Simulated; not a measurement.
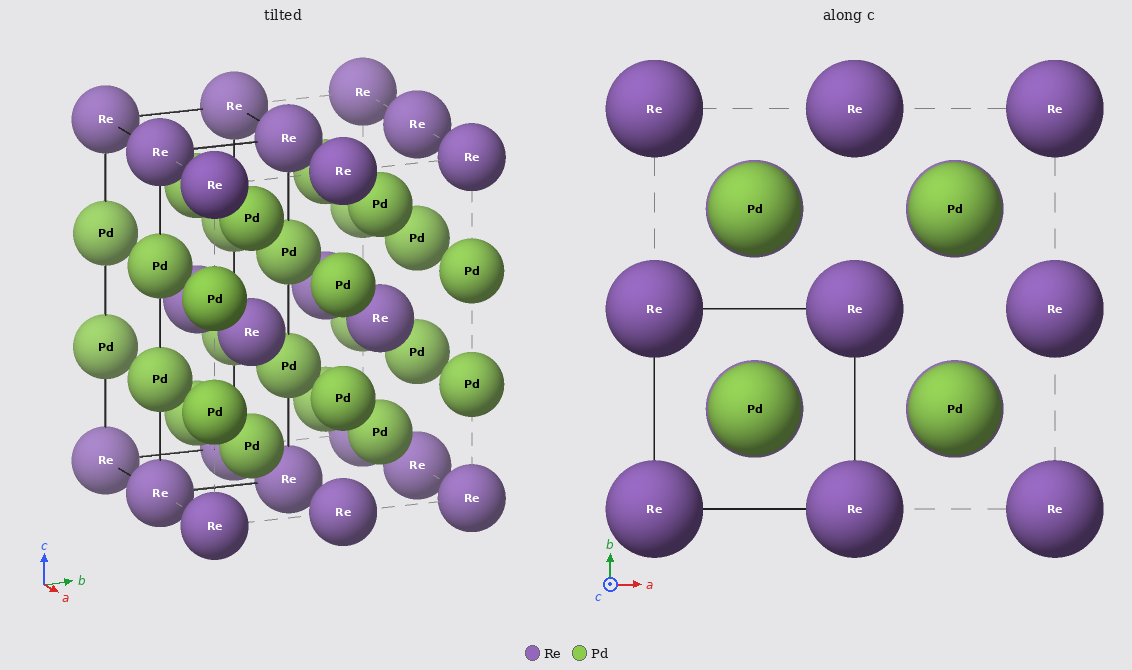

Crystal structure, spheres-only style, seen slightly off an axis and along the c axis. One conventional unit cell is drawn solid; the view covers 2×2×1 cells. Cell: a = 3.294 Å, b = 3.294 Å, c = 8.318 Å, α = 90.00°, β = 90.00°, γ = 90.00°.

Its composition is RePd2. The structure has I4/mmm (No. 139) symmetry and a body-centred tetragonal lattice. Cell content: 2 Re, 4 Pd, that is 2 formula units. The Re atoms are each bonded to ten Pd at about 2.7 to 2.8 Å. The coordination shell of Pd holds five Re and five Pd (about 2.7 to 2.8 Å to Re, 2.7 to 2.8 Å to Pd). Some metal-metal contacts may not be counted.

The structure was taken from a textbook structure type filled with these elements (whether it is the usual form wasn't checked). The geometry is the end of a relaxation with the program, DFT PBE, scalar-relativistic, plane waves, PAW.

The PBE cell relaxation behind this (3 atoms in its input) needed 5.1 min of wall time on one thread of Intel Xeon Platinum 8259CL (Skylake/Cascade Lake), with a peak memory of 0.96 GiB. The host was shared, so the time is rough. The program was a development build.
